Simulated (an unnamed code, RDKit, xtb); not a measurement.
# Isomers of C5H5FN2S, a sample narrowed down, part 2 of 2

A sample of isomers of C5H5FN2S is drawn. Aim: find which of them has the lowest free energy at 298.15 K, then its properties. The sample is small against all isomers, and the most stable one of this formula need not be in it.

xtb, the unnamed code and PySCF; isolated molecules.

## 10. c947a at MP2/def2-TZVPP

input.yaml

```yaml
crystal:
  periodic: [false, false, false]
  atoms:
    - symbol: C
      position_ang: [-0.031409, -2.766814, -1.637616]
    - symbol: C
      position_ang: [-0.115986, -1.888899, -0.428455]
    - symbol: C
      position_ang: [-0.762005, -0.607448, -0.644652]
    - symbol: C
      position_ang: [-1.769232, 0.963084, -1.726239]
    - symbol: C
      position_ang: [-1.001148, 0.425927, 0.249986]
    - symbol: F
      position_ang: [-0.740348, 0.584705, 1.515993]
    - symbol: "N"
      position_ang: [-1.262506, -0.223454, -1.873699]
    - symbol: N
      position_ang: [-1.634303, 1.410659, -0.434722]
    - symbol: S
      position_ang: [0.477192, -2.341282, 1.031166]
    - symbol: H
      position_ang: [0.467950, -3.710219, -1.390201]
    - symbol: H
      position_ang: [-1.040677, -2.960961, -2.034762]
    - symbol: H
      position_ang: [0.510144, -2.247473, -2.444484]
    - symbol: H
      position_ang: [-2.249172, 1.564228, -2.498292]
    - symbol: H
      position_ang: [-1.937736, 2.294695, -0.044204]
basis:
  gaussian: {orbitals: def2-TZVPP}
correlation: {method: mp2, frozen_orbitals: {S: 5, H: 0, "N": 1, F: 1, C: 1}}
```

On the command line:

```console
$ dft run input.yaml --threads 4 --pin off --max-ram 7830MiB --events-out events.jsonl --progress --plain --runs-dir runs
```

Standard output:

```text
Warning: RAYON_NUM_THREADS=4 ignored (pool sized by the plan → 4); use --threads N
Functional definition: HF
  name "HF"
  exchange = exact_x
  correlation = 0
2217 factors; integrals over basis functions are off by at most 9.7e-4 eV
mean field evaluation 1: about -21715.2719 eV, gradient 4.6e1 eV
mean field evaluation 2: about -21715.8075 eV, gradient 4.6e1 eV
mean field evaluation 4: about -21721.3311 eV, gradient 7.6e0 eV
mean field evaluation 8: about -21721.5254 eV, gradient 7.4e-1 eV
mean field evaluation 16: about -21721.5292 eV, gradient 1.5e-6 eV
mean field -21721.52919675 eV, -798.2514745993 hartree, gradient 1.6e-6 eV, S^2 0.000000; 0 other end points of the search recorded, 0 dependent functions left out; unrestricted orbitals would lower it
13 core orbitals not correlated: weight in the atoms' cores, before any rotation towards them, 1.000 or more for the frozen orbitals, at most 0.000 for the correlated occupied ones
reference -21721.52919675 eV, -798.2514745993 hartree; 24, 24 occupied and 323, 323 virtual orbitals, 2217 factors
second order -43.79446642 eV of doubles, -0.00000000 eV of singles
Total energy: -21765.32366317 eV, -799.8608915552 hartree
```

Wall time 16 s (4 threads of Arm Neoverse V1, shared host); peak memory 1.4 GiB.

## 11. c551b at CCSD(T)/def2-SVP

input.yaml

```yaml
crystal:
  periodic: [false, false, false]
  atoms:
    - symbol: C
      position_ang: [-2.306564, 1.401328, -0.492677]
    - symbol: C
      position_ang: [0.354175, 0.710251, -0.415505]
    - symbol: C
      position_ang: [1.474872, -0.133684, -0.288517]
    - symbol: C
      position_ang: [2.801620, 1.517795, -1.098911]
    - symbol: C
      position_ang: [1.691978, 2.348193, -1.228552]
    - symbol: F
      position_ang: [-2.627902, 1.270952, -1.805614]
    - symbol: "N"
      position_ang: [2.684521, 0.276161, -0.626166]
    - symbol: "N"
      position_ang: [0.472541, 1.941704, -0.883497]
    - symbol: S
      position_ang: [-1.222924, 0.090611, 0.092754]
    - symbol: H
      position_ang: [-3.216363, 1.325277, 0.123379]
    - symbol: H
      position_ang: [-1.794403, 2.361578, -0.334693]
    - symbol: H
      position_ang: [1.365310, -1.155372, 0.093041]
    - symbol: H
      position_ang: [3.801221, 1.860084, -1.384866]
    - symbol: H
      position_ang: [1.788006, 3.366147, -1.620819]
basis:
  gaussian:
    orbitals: def2-SVP
correlation:
  method: ccsd_t
  frozen_orbitals: {S: 5, H: 0, "N": 1, F: 1, C: 1}
```

On the command line:

```console
$ dft run input.yaml --threads 4 --pin off --max-ram 7830MiB --events-out events.jsonl --progress --plain --runs-dir runs
```

Standard output (excerpt; [...] marks lines left out):

```text
Warning: RAYON_NUM_THREADS=4 ignored (pool sized by the plan → 4); use --threads N
[... 2 set-up lines as earlier in the session ...]
[...]
1560 factors; integrals over basis functions are off by at most 1.3e-3 eV
[...]
mean field -21705.16392947 eV, -797.6500621194 hartree, gradient 1.5e-6 eV, S^2 0.000000; 0 other end points of the search recorded, 0 dependent functions left out; unrestricted orbitals would lower it
13 core orbitals not correlated: weight in the atoms' cores, before any rotation towards them, 1.000 or more for the frozen orbitals, at most 0.000 for the correlated occupied ones
reference -21705.16392947 eV, -797.6500621194 hartree; 24, 24 occupied and 118, 118 virtual orbitals, 1560 factors
second order -34.90441053 eV of doubles, -0.00000000 eV of singles
cycle   1  -34.88262081 eV  change    2.2e-2 eV  update   1.5e-1
[...]
cycle  10  -36.11429793 eV  change   -3.5e-6 eV  update   3.1e-5
perturbative correction -1.43591762 eV, -0.0527689992 hartree
Total energy: -21742.71414501 eV, -799.0300070883 hartree
```

It took 60 s on 4 threads of Arm Neoverse V1, shared host; peak memory 1.6 GiB.

For c947a, c551b, c607a, c564b the log finds that unrestricted Hartree-Fock orbitals lie lower, a sign to watch the closed-shell reference there.

## 12. Free energies and the winner

Energies in kcal/mol from c607a; G adds the thermal terms to the CCSD(T)/def2-SVP + MP2/def2-TZVPP - MP2/def2-SVP energy. The columns left of the relaxed level are at the tight-binding geometries.

```
label             SMILES     spin  GFN2-xTB  HF/STO-3G  r2SCAN-D4/def2-SVP  PBE0-D3(BJ)/def2-SVP  HF/def2-SVP  MP2/def2-SVP  CCSD(T)/def2-SVP + MP2/def2-TZVPP - MP2/def2-SVP    G  share at equilibrium     T1
c607a   C=C(F)c1nc(C)ns1  singlet       0.0        0.0                 0.0                   0.0          0.0           0.0                                               0.0  0.0               100.0 %  0.016
c551b        FCSc1cnccn1  singlet       7.0       -8.6                 1.5                  -0.1         -4.6           1.4                                               5.0  5.5               < 0.1 %  0.012
c947a  CC(=S)c1nc[nH]c1F  singlet      -3.9        5.9                -5.5                  -6.5         -6.5          -5.0                                               5.2  6.5               < 0.1 %  0.015
c564b   C/N=C/c1cnc(F)s1  singlet      10.2        0.7                 6.7                   4.4          3.8           5.0                                               8.7  9.0               < 0.1 %  0.014
```

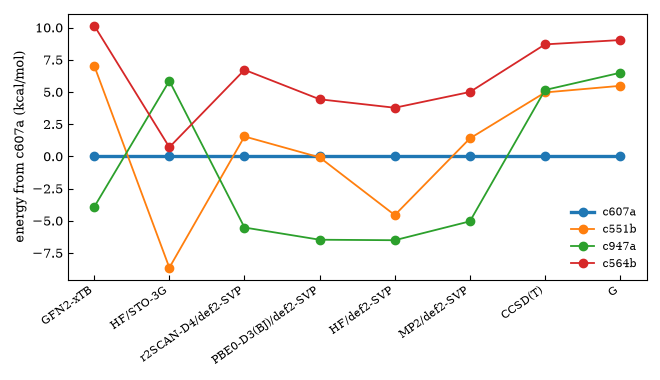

The finalists at each level, measured from c607a.

Lowest found: c607a, `C=C(F)c1nc(C)ns1`, a singlet. Bond lengths: C1–C2 1.332 Å, C2–C3 1.458 Å, C4–C5 1.489 Å, C2–F6 1.336 Å, C3–N7 1.305 Å, C4–N7 1.365 Å, C4–N8 1.315 Å, C3–S9 1.729 Å, N8–S9 1.654 Å, C1–H10 1.090 Å, C1–H11 1.090 Å, C5–H12 1.100 Å, C5–H13 1.100 Å, C5–H14 1.096 Å. Some angles: C1–C2–C3 125.6°, C1–C2–F6 121.8°, C3–C2–F6 112.6°, C2–C3–N7 125.6°, C2–C3–S9 122.5°, N7–C3–S9 111.9°, C5–C4–N7 120.2°, C5–C4–N8 121.2°, N7–C4–N8 118.5°, C3–N7–C4 109.3°.

```xyz
14

C     1.1355    2.6551   -3.0236
C     0.1253    2.4708   -2.1758
C    -0.0748    1.2953   -1.3375
C     0.2043   -0.6501   -0.3989
C     0.9087   -1.9401   -0.1592
F    -0.8329    3.3877   -2.0119
N     0.7040    0.2495   -1.2962
N    -0.9051   -0.3494    0.2406
S    -1.4174    1.1421   -0.2585
H     1.8891    1.8736   -3.1162
H     1.2086    3.5697   -3.6129
H     0.9854   -2.5094   -1.0974
H     1.9337   -1.7517    0.1934
H     0.3679   -2.5335    0.5868
```

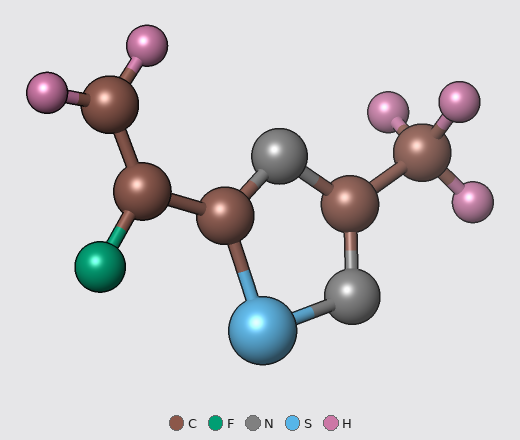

The lowest structure found, seen from a chosen angle (carbon brown, fluorine teal, nitrogen grey, sulfur blue, hydrogen pink).

## 13. Results

This closing draws on all 2 parts.

| quantity | value |
| --- | --- |
| lowest structure found | C=C(F)c1nc(C)ns1, singlet |
| next finalist | FCSc1cnccn1, singlet, 5.5 kcal/mol higher in G |
| share at equilibrium, among the finalists | 100.0 % |
| funnel | 18 starts, 18 minima at GFN2-xTB, 16 screening runs, 6 relaxed, 4 ranked |

What this shows: The search ends on `C=C(F)c1nc(C)ns1`. Among the finalists first place is clear (5.5 kcal/mol); structures outside the list aren't covered. GFN2-xTB, r2SCAN-D4/def2-SVP, PBE0-D3(BJ)/def2-SVP, HF/def2-SVP and MP2/def2-SVP favour the singlet CC(=S)c1nc[nH]c1F; HF/STO-3G favours the singlet FCSc1cnccn1. One minimum inside the window was never screened. Lowest found is not proven lowest: the search is finite, and each finalist counts with one conformer. Only 9 drawn patterns were tried, so whole families of isomers are missing, and the result ranks this sample alone.
